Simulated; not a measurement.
## Molecular dynamics, with input and output: CH₅B (part 1 of 4)

CH₅B, computed with RKS PBE0/def2-SVPD.

It belongs to a series of runs on one base structure; here: dynamics from the last frame of an earlier run. Figures and captions count atoms from 1; the log counts them from 0 in places.

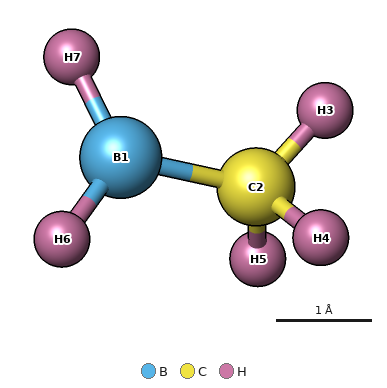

*The structure as given in the input (ball-and-stick view, seen at a tilt; atoms are numbered from 1 in the order of the input).*

Bond lengths as drawn: B–C 1.55 Å, B–H 1.24 to 1.25 Å and C–H 1.13 to 1.17 Å.

The input
```yaml
crystal:
  periodic: [false, false, false]
  atoms:
    - { symbol: B, position_ang: [0.007713, -0.034544, 0.009027] }
    - { symbol: C, position_ang: [-0.023372, -0.047461, 1.554745] }
    - { symbol: H, position_ang: [-0.922561, -0.391644, 2.151228] }
    - { symbol: H, position_ang: [0.754896, -0.71342, 2.052058] }
    - { symbol: H, position_ang: [0.242083, 0.981883, 2.03684] }
    - { symbol: H, position_ang: [1.096285, 0.026843, -0.582188] }
    - { symbol: H, position_ang: [-1.101681, 0.09757, -0.557009] }
basis:
  gaussian: { orbitals: def2-SVPD }
hamiltonian:
  xc: pbe0
md:
  timestep: 0.5
  n_steps: 150
  ensemble: nve
  temperature: 2000.0
  initial_velocities: maxwell_boltzmann
  seed: 242509
```

Hardware: 1 thread of Arm Neoverse V1, 24 GiB of memory available, shared host.

Run as:
```bash
dft run input.yaml --threads 1 --pin off --max-ram 2048MiB --backend cpu --events-out ev --progress --plain --runs-dir out
```

Log
```
Engine: dft, aarch64-unknown-linux-gnu
Functional definition: PBE0
  parameter a = 0.25
  parameter kappa = 0.804
  parameter beta = 0.06672455060314922
  exchange = (1 - a)*pbe_x(kappa = kappa, mu = beta*pi^2/3) + a*exact_x
  correlation = pbe_c(beta = beta)
648 factors; their error is unknown
mean field evaluation 1: about -1786.6249 eV, gradient 3.8e1 eV
mean field evaluation 2: about -1785.6381 eV, gradient 4.1e1 eV
mean field evaluation 4: about -1790.1729 eV, gradient 2.2e-1 eV
mean field evaluation 8: about -1790.1612 eV, gradient 1.5e-1 eV
mean field -1790.16128120 eV, -65.7872136691 hartree, gradient 3.2e-5 eV, S^2 0.000000; 0 other end points of the search recorded, 0 dependent functions left out
the calculation of the forces begins
reference -1790.16130806 eV, -65.7872146564 hartree; 8, 8 occupied and 72, 72 virtual orbitals, 648 factors
md step     0: t =     0.00 fs  T =  2000.0 K  F+E_penalty+E_count = -1790.16128120 eV  E_kin = 1.292600 eV  conserved = -1788.86868121 eV  (23 SCF iters)
these checks for a lower state are left out or cut short: starts, cluster_reference, orbital_swaps, neighbouring_geometries, increment
648 factors; their error is unknown
mean field evaluation 16: about -1790.0881 eV, gradient 1.7e0 eV
mean field -1790.08503535 eV, -65.7844116858 hartree, gradient 9.7e-6 eV, S^2 0.000000; 0 other end points of the search recorded, 0 dependent functions left out
the calculation of the forces begins
reference -1790.08506230 eV, -65.7844126762 hartree; 8, 8 occupied and 72, 72 virtual orbitals, 648 factors
md step     1: t =     0.50 fs  T =  1883.1 K  F+E_penalty+E_count = -1790.08503535 eV  E_kin = 1.217054 eV  conserved = -1788.86798167 eV  (27 SCF iters)
[... from here on the SCF iterations and repeated set-up lines of each step are left out, up to the last step ...]
md step     2: t =     1.00 fs  T =  1752.8 K  F+E_penalty+E_count = -1790.00020684 eV  E_kin = 1.132847 eV  conserved = -1788.86736022 eV  (28 SCF iters)
md step     3: t =     1.50 fs  T =  1625.0 K  F+E_penalty+E_count = -1789.91716218 eV  E_kin = 1.050257 eV  conserved = -1788.86690469 eV  (28 SCF iters)
md step     4: t =     2.00 fs  T =  1511.6 K  F+E_penalty+E_count = -1789.84357789 eV  E_kin = 0.976921 eV  conserved = -1788.86665734 eV  (28 SCF iters)
md step     5: t =     2.50 fs  T =  1419.0 K  F+E_penalty+E_count = -1789.78373451 eV  E_kin = 0.917113 eV  conserved = -1788.86662146 eV  (27 SCF iters)
md step     6: t =     3.00 fs  T =  1348.7 K  F+E_penalty+E_count = -1789.73845535 eV  E_kin = 0.871688 eV  conserved = -1788.86676716 eV  (28 SCF iters)
md step     7: t =     3.50 fs  T =  1297.5 K  F+E_penalty+E_count = -1789.70559419 eV  E_kin = 0.838557 eV  conserved = -1788.86703683 eV  (28 SCF iters)
md step     8: t =     4.00 fs  T =  1258.9 K  F+E_penalty+E_count = -1789.68096865 eV  E_kin = 0.813614 eV  conserved = -1788.86735447 eV  (27 SCF iters)
md step     9: t =     4.50 fs  T =  1225.4 K  F+E_penalty+E_count = -1789.65958665 eV  E_kin = 0.791949 eV  conserved = -1788.86763788 eV  (28 SCF iters)
md step    10: t =     5.00 fs  T =  1190.1 K  F+E_penalty+E_count = -1789.63696076 eV  E_kin = 0.769147 eV  conserved = -1788.86781351 eV  (27 SCF iters)
md step    11: t =     5.50 fs  T =  1148.8 K  F+E_penalty+E_count = -1789.61028017 eV  E_kin = 0.742450 eV  conserved = -1788.86783031 eV  (28 SCF iters)
md step    12: t =     6.00 fs  T =  1101.0 K  F+E_penalty+E_count = -1789.57922360 eV  E_kin = 0.711549 eV  conserved = -1788.86767447 eV  (28 SCF iters)
md step    13: t =     6.50 fs  T =  1050.3 K  F+E_penalty+E_count = -1789.54617638 eV  E_kin = 0.678786 eV  conserved = -1788.86739003 eV  (27 SCF iters)
md step    14: t =     7.00 fs  T =  1003.4 K  F+E_penalty+E_count = -1789.51556443 eV  E_kin = 0.648480 eV  conserved = -1788.86708402 eV  (27 SCF iters)
md step    15: t =     7.50 fs  T =   967.6 K  F+E_penalty+E_count = -1789.49226751 eV  E_kin = 0.625388 eV  conserved = -1788.86687927 eV  (27 SCF iters)
md step    16: t =     8.00 fs  T =   948.4 K  F+E_penalty+E_count = -1789.47980710 eV  E_kin = 0.612980 eV  conserved = -1788.86682698 eV  (23 SCF iters)
md step    17: t =     8.50 fs  T =   947.9 K  F+E_penalty+E_count = -1789.47952106 eV  E_kin = 0.612649 eV  conserved = -1788.86687255 eV  (28 SCF iters)
md step    18: t =     9.00 fs  T =   965.9 K  F+E_penalty+E_count = -1789.49118587 eV  E_kin = 0.624249 eV  conserved = -1788.86693659 eV  (28 SCF iters)
md step    19: t =     9.50 fs  T =  1001.1 K  F+E_penalty+E_count = -1789.51400953 eV  E_kin = 0.646989 eV  conserved = -1788.86702075 eV  (26 SCF iters)
md step    20: t =    10.00 fs  T =  1051.2 K  F+E_penalty+E_count = -1789.54659155 eV  E_kin = 0.679393 eV  conserved = -1788.86719857 eV  (27 SCF iters)
md step    21: t =    10.50 fs  T =  1111.7 K  F+E_penalty+E_count = -1789.58596774 eV  E_kin = 0.718465 eV  conserved = -1788.86750245 eV  (27 SCF iters)
md step    22: t =    11.00 fs  T =  1175.0 K  F+E_penalty+E_count = -1789.62723878 eV  E_kin = 0.759383 eV  conserved = -1788.86785563 eV  (28 SCF iters)
md step    23: t =    11.50 fs  T =  1232.5 K  F+E_penalty+E_count = -1789.66471464 eV  E_kin = 0.796590 eV  conserved = -1788.86812429 eV  (28 SCF iters)
md step    24: t =    12.00 fs  T =  1277.5 K  F+E_penalty+E_count = -1789.69387404 eV  E_kin = 0.825655 eV  conserved = -1788.86821924 eV  (26 SCF iters)
md step    25: t =    12.50 fs  T =  1306.8 K  F+E_penalty+E_count = -1789.71271899 eV  E_kin = 0.844574 eV  conserved = -1788.86814484 eV  (26 SCF iters)
md step    26: t =    13.00 fs  T =  1321.1 K  F+E_penalty+E_count = -1789.72178522 eV  E_kin = 0.853809 eV  conserved = -1788.86797585 eV  (27 SCF iters)
md step    27: t =    13.50 fs  T =  1323.4 K  F+E_penalty+E_count = -1789.72310990 eV  E_kin = 0.855310 eV  conserved = -1788.86779966 eV  (27 SCF iters)
md step    28: t =    14.00 fs  T =  1317.2 K  F+E_penalty+E_count = -1789.71896810 eV  E_kin = 0.851296 eV  conserved = -1788.86767255 eV  (27 SCF iters)
md step    29: t =    14.50 fs  T =  1305.0 K  F+E_penalty+E_count = -1789.71103881 eV  E_kin = 0.843435 eV  conserved = -1788.86760428 eV  (28 SCF iters)
md step    30: t =    15.00 fs  T =  1288.4 K  F+E_penalty+E_count = -1789.70025345 eV  E_kin = 0.832688 eV  conserved = -1788.86756560 eV  (28 SCF iters)
md step    31: t =    15.50 fs  T =  1268.3 K  F+E_penalty+E_count = -1789.68722013 eV  E_kin = 0.819710 eV  conserved = -1788.86750985 eV  (28 SCF iters)
md step    32: t =    16.00 fs  T =  1246.3 K  F+E_penalty+E_count = -1789.67290358 eV  E_kin = 0.805507 eV  conserved = -1788.86739679 eV  (27 SCF iters)
md step    33: t =    16.50 fs  T =  1225.4 K  F+E_penalty+E_count = -1789.65919896 eV  E_kin = 0.791988 eV  conserved = -1788.86721064 eV  (25 SCF iters)
md step    34: t =    17.00 fs  T =  1210.2 K  F+E_penalty+E_count = -1789.64912559 eV  E_kin = 0.782155 eV  conserved = -1788.86697063 eV  (28 SCF iters)
md step    35: t =    17.50 fs  T =  1206.4 K  F+E_penalty+E_count = -1789.64646128 eV  E_kin = 0.779717 eV  conserved = -1788.86674436 eV  (27 SCF iters)
md step    36: t =    18.00 fs  T =  1219.2 K  F+E_penalty+E_count = -1789.65464312 eV  E_kin = 0.787989 eV  conserved = -1788.86665455 eV  (28 SCF iters)
md step    37: t =    18.50 fs  T =  1250.3 K  F+E_penalty+E_count = -1789.67490030 eV  E_kin = 0.808054 eV  conserved = -1788.86684651 eV  (28 SCF iters)
md step    38: t =    19.00 fs  T =  1294.7 K  F+E_penalty+E_count = -1789.70417018 eV  E_kin = 0.836775 eV  conserved = -1788.86739540 eV  (27 SCF iters)
md step    39: t =    19.50 fs  T =  1339.9 K  F+E_penalty+E_count = -1789.73416202 eV  E_kin = 0.865957 eV  conserved = -1788.86820479 eV  (28 SCF iters)
md step    40: t =    20.00 fs  T =  1367.7 K  F+E_penalty+E_count = -1789.75295764 eV  E_kin = 0.883956 eV  conserved = -1788.86900162 eV  (28 SCF iters)
md step    41: t =    20.50 fs  T =  1361.1 K  F+E_penalty+E_count = -1789.74914810 eV  E_kin = 0.879692 eV  conserved = -1788.86945647 eV  (28 SCF iters)
md step    42: t =    21.00 fs  T =  1311.2 K  F+E_penalty+E_count = -1789.71675383 eV  E_kin = 0.847416 eV  conserved = -1788.86933799 eV  (28 SCF iters)
md step    43: t =    21.50 fs  T =  1222.4 K  F+E_penalty+E_count = -1789.65864135 eV  E_kin = 0.790029 eV  conserved = -1788.86861251 eV  (28 SCF iters)
md step    44: t =    22.00 fs  T =  1113.1 K  F+E_penalty+E_count = -1789.58689510 eV  E_kin = 0.719419 eV  conserved = -1788.86747590 eV  (28 SCF iters)
md step    45: t =    22.50 fs  T =  1010.9 K  F+E_penalty+E_count = -1789.51966475 eV  E_kin = 0.653347 eV  conserved = -1788.86631789 eV  (28 SCF iters)
md step    46: t =    23.00 fs  T =   943.1 K  F+E_penalty+E_count = -1789.47512909 eV  E_kin = 0.609541 eV  conserved = -1788.86558761 eV  (27 SCF iters)
md step    47: t =    23.50 fs  T =   927.0 K  F+E_penalty+E_count = -1789.46470569 eV  E_kin = 0.599135 eV  conserved = -1788.86557027 eV  (27 SCF iters)
md step    48: t =    24.00 fs  T =   963.3 K  F+E_penalty+E_count = -1789.48879688 eV  E_kin = 0.622578 eV  conserved = -1788.86621848 eV  (28 SCF iters)
md step    49: t =    24.50 fs  T =  1037.1 K  F+E_penalty+E_count = -1789.53745777 eV  E_kin = 0.670259 eV  conserved = -1788.86719890 eV  (28 SCF iters)
md step    50: t =    25.00 fs  T =  1125.2 K  F+E_penalty+E_count = -1789.59531681 eV  E_kin = 0.727201 eV  conserved = -1788.86811589 eV  (28 SCF iters)
md step    51: t =    25.50 fs  T =  1205.1 K  F+E_penalty+E_count = -1789.64756625 eV  E_kin = 0.778855 eV  conserved = -1788.86871173 eV  (25 SCF iters)
md step    52: t =    26.00 fs  T =  1261.3 K  F+E_penalty+E_count = -1789.68406529 eV  E_kin = 0.815147 eV  conserved = -1788.86891878 eV  (28 SCF iters)
md step    53: t =    26.50 fs  T =  1287.1 K  F+E_penalty+E_count = -1789.70064063 eV  E_kin = 0.831840 eV  conserved = -1788.86880089 eV  (28 SCF iters)
md step    54: t =    27.00 fs  T =  1284.0 K  F+E_penalty+E_count = -1789.69832045 eV  E_kin = 0.829847 eV  conserved = -1788.86847332 eV  (28 SCF iters)
md step    55: t =    27.50 fs  T =  1258.9 K  F+E_penalty+E_count = -1789.68167682 eV  E_kin = 0.813634 eV  conserved = -1788.86804312 eV  (28 SCF iters)
md step    56: t =    28.00 fs  T =  1221.8 K  F+E_penalty+E_count = -1789.65721065 eV  E_kin = 0.789637 eV  conserved = -1788.86757328 eV  (28 SCF iters)
md step    57: t =    28.50 fs  T =  1184.1 K  F+E_penalty+E_count = -1789.63234470 eV  E_kin = 0.765267 eV  conserved = -1788.86707767 eV  (27 SCF iters)
md step    58: t =    29.00 fs  T =  1158.1 K  F+E_penalty+E_count = -1789.61507216 eV  E_kin = 0.748500 eV  conserved = -1788.86657227 eV  (26 SCF iters)
md step    59: t =    29.50 fs  T =  1156.3 K  F+E_penalty+E_count = -1789.61349659 eV  E_kin = 0.747338 eV  conserved = -1788.86615900 eV  (27 SCF iters)
md step    60: t =    30.00 fs  T =  1188.4 K  F+E_penalty+E_count = -1789.63411290 eV  E_kin = 0.768075 eV  conserved = -1788.86603836 eV  (27 SCF iters)
md step    61: t =    30.50 fs  T =  1257.0 K  F+E_penalty+E_count = -1789.67876982 eV  E_kin = 0.812395 eV  conserved = -1788.86637437 eV  (28 SCF iters)
md step    62: t =    31.00 fs  T =  1354.1 K  F+E_penalty+E_count = -1789.74229129 eV  E_kin = 0.875171 eV  conserved = -1788.86711990 eV  (28 SCF iters)
md step    63: t =    31.50 fs  T =  1462.5 K  F+E_penalty+E_count = -1789.81320354 eV  E_kin = 0.945194 eV  conserved = -1788.86800912 eV  (28 SCF iters)
md step    64: t =    32.00 fs  T =  1561.1 K  F+E_penalty+E_count = -1789.87767713 eV  E_kin = 1.008939 eV  conserved = -1788.86873844 eV  (28 SCF iters)
md step    65: t =    32.50 fs  T =  1632.4 K  F+E_penalty+E_count = -1789.92414070 eV  E_kin = 1.054998 eV  conserved = -1788.86914264 eV  (28 SCF iters)
md step    66: t =    33.00 fs  T =  1666.1 K  F+E_penalty+E_count = -1789.94598844 eV  E_kin = 1.076769 eV  conserved = -1788.86921935 eV  (28 SCF iters)
md step    67: t =    33.50 fs  T =  1660.0 K  F+E_penalty+E_count = -1789.94187406 eV  E_kin = 1.072834 eV  conserved = -1788.86904004 eV  (28 SCF iters)
md step    68: t =    34.00 fs  T =  1618.6 K  F+E_penalty+E_count = -1789.91477126 eV  E_kin = 1.046112 eV  conserved = -1788.86865892 eV  (28 SCF iters)
md step    69: t =    34.50 fs  T =  1551.9 K  F+E_penalty+E_count = -1789.87110760 eV  E_kin = 1.003016 eV  conserved = -1788.86809167 eV  (27 SCF iters)
md step    70: t =    35.00 fs  T =  1474.4 K  F+E_penalty+E_count = -1789.82030700 eV  E_kin = 0.952933 eV  conserved = -1788.86737371 eV  (23 SCF iters)
md step    71: t =    35.50 fs  T =  1403.8 K  F+E_penalty+E_count = -1789.77394276 eV  E_kin = 0.907295 eV  conserved = -1788.86664787 eV  (28 SCF iters)
md step    72: t =    36.00 fs  T =  1357.2 K  F+E_penalty+E_count = -1789.74331818 eV  E_kin = 0.877130 eV  conserved = -1788.86618795 eV  (28 SCF iters)
md step    73: t =    36.50 fs  T =  1344.6 K  F+E_penalty+E_count = -1789.73526662 eV  E_kin = 0.868986 eV  conserved = -1788.86628070 eV  (28 SCF iters)
md step    74: t =    37.00 fs  T =  1363.1 K  F+E_penalty+E_count = -1789.74796551 eV  E_kin = 0.880952 eV  conserved = -1788.86701394 eV  (28 SCF iters)
md step    75: t =    37.50 fs  T =  1395.1 K  F+E_penalty+E_count = -1789.76979005 eV  E_kin = 0.901633 eV  conserved = -1788.86815684 eV  (27 SCF iters)
md step    76: t =    38.00 fs  T =  1413.6 K  F+E_penalty+E_count = -1789.78287277 eV  E_kin = 0.913613 eV  conserved = -1788.86925989 eV  (27 SCF iters)
md step    77: t =    38.50 fs  T =  1392.6 K  F+E_penalty+E_count = -1789.76994392 eV  E_kin = 0.900061 eV  conserved = -1788.86988290 eV  (28 SCF iters)
md step    78: t =    39.00 fs  T =  1317.3 K  F+E_penalty+E_count = -1789.72113199 eV  E_kin = 0.851359 eV  conserved = -1788.86977333 eV  (28 SCF iters)
md step    79: t =    39.50 fs  T =  1189.9 K  F+E_penalty+E_count = -1789.63795503 eV  E_kin = 0.769019 eV  conserved = -1788.86893570 eV  (27 SCF iters)
md step    80: t =    40.00 fs  T =  1029.9 K  F+E_penalty+E_count = -1789.53328128 eV  E_kin = 0.665647 eV  conserved = -1788.86763408 eV  (28 SCF iters)
md step    81: t =    40.50 fs  T =   867.8 K  F+E_penalty+E_count = -1789.42719736 eV  E_kin = 0.560871 eV  conserved = -1788.86632675 eV  (27 SCF iters)
md step    82: t =    41.00 fs  T =   734.1 K  F+E_penalty+E_count = -1789.33991399 eV  E_kin = 0.474431 eV  conserved = -1788.86548262 eV  (27 SCF iters)
md step    83: t =    41.50 fs  T =   648.7 K  F+E_penalty+E_count = -1789.28460714 eV  E_kin = 0.419283 eV  conserved = -1788.86532391 eV  (27 SCF iters)
md step    84: t =    42.00 fs  T =   616.2 K  F+E_penalty+E_count = -1789.26397482 eV  E_kin = 0.398266 eV  conserved = -1788.86570860 eV  (27 SCF iters)
md step    85: t =    42.50 fs  T =   628.1 K  F+E_penalty+E_count = -1789.27220595 eV  E_kin = 0.405926 eV  conserved = -1788.86627973 eV  (27 SCF iters)
md step    86: t =    43.00 fs  T =   670.8 K  F+E_penalty+E_count = -1789.30025626 eV  E_kin = 0.433525 eV  conserved = -1788.86673094 eV  (27 SCF iters)
md step    87: t =    43.50 fs  T =   732.8 K  F+E_penalty+E_count = -1789.34058186 eV  E_kin = 0.473629 eV  conserved = -1788.86695244 eV  (23 SCF iters)
md step    88: t =    44.00 fs  T =   807.7 K  F+E_penalty+E_count = -1789.38905074 eV  E_kin = 0.522048 eV  conserved = -1788.86700273 eV  (28 SCF iters)
md step    89: t =    44.50 fs  T =   893.2 K  F+E_penalty+E_count = -1789.44427373 eV  E_kin = 0.577269 eV  conserved = -1788.86700518 eV  (27 SCF iters)
md step    90: t =    45.00 fs  T =   988.3 K  F+E_penalty+E_count = -1789.50581914 eV  E_kin = 0.638754 eV  conserved = -1788.86706486 eV  (28 SCF iters)
md step    91: t =    45.50 fs  T =  1091.4 K  F+E_penalty+E_count = -1789.57260299 eV  E_kin = 0.705374 eV  conserved = -1788.86722923 eV  (28 SCF iters)
md step    92: t =    46.00 fs  T =  1198.6 K  F+E_penalty+E_count = -1789.64211625 eV  E_kin = 0.774636 eV  conserved = -1788.86747995 eV  (27 SCF iters)
md step    93: t =    46.50 fs  T =  1304.2 K  F+E_penalty+E_count = -1789.71065550 eV  E_kin = 0.842914 eV  conserved = -1788.86774187 eV  (28 SCF iters)
md step    94: t =    47.00 fs  T =  1402.6 K  F+E_penalty+E_count = -1789.77441033 eV  E_kin = 0.906497 eV  conserved = -1788.86791301 eV  (27 SCF iters)
md step    95: t =    47.50 fs  T =  1490.0 K  F+E_penalty+E_count = -1789.83093095 eV  E_kin = 0.963010 eV  conserved = -1788.86792050 eV  (26 SCF iters)
```

Cost: the PBE0/def2-SVPD dynamics run behind this (7 atoms in its input) took 3.4 min (wall time) on one thread of Arm Neoverse V1. The machine was shared with other jobs. The program was a development build.
